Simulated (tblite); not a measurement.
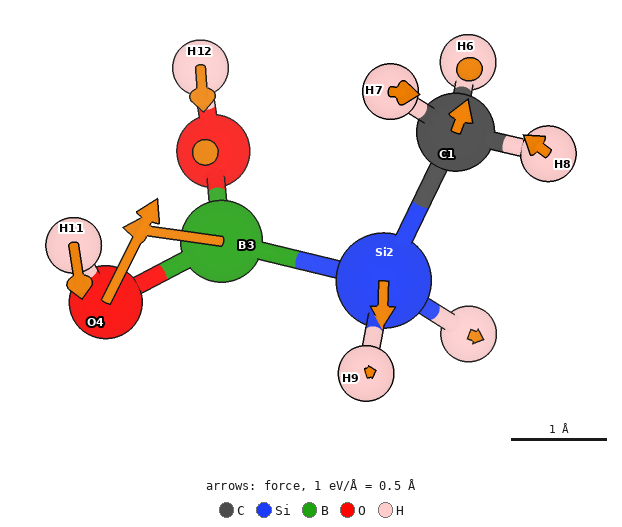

Starting geometry of CH7BO2Si with the computed forces as orange arrows. Style: ball-and-stick. Shown from a free direction.

The calculation used GFN2-xTB geometry optimisation, gas phase in tblite 0.8.0. 

Q: What follows when this structure is relaxed?

A: It isn't relaxed: the largest force vector, on an O atom, is 2.53 eV/Å. The final displacements follow the starting forces only in part (cosine between the two patterns 0.40). The energy falls by 151.9 kJ/mol in 70 geometry steps. The largest move after the best rigid fit is that of an H atom, 1.04 Å. By element the largest moves are H 1.04 Å, O 0.38 Å, B 0.26 Å, C 0.25 Å, Si 0.09 Å. Some distances before and after: B–O 1.462 → 1.356 Å, B–Si 1.926 → 1.973 Å, C–Si 1.875 → 1.911 Å, H–O 0.994 → 0.961 Å. Among the angles between lasting bonds that change: B–O–H 104.8° → 118.1°, H–Si–H 109.4° → 104.6°, B–Si–H 109.5° → 113.7°. Among other motions, groups turn about B–O by about 90°, B–O by about 90°.

Time and hardware: the GFN2-xTB geometry optimisation behind this (12 atoms in its input) took 0.51 s of wall time on one thread of Arm Neoverse N1, with a peak memory of 0.18 GiB. The host was shared, so the time is rough.
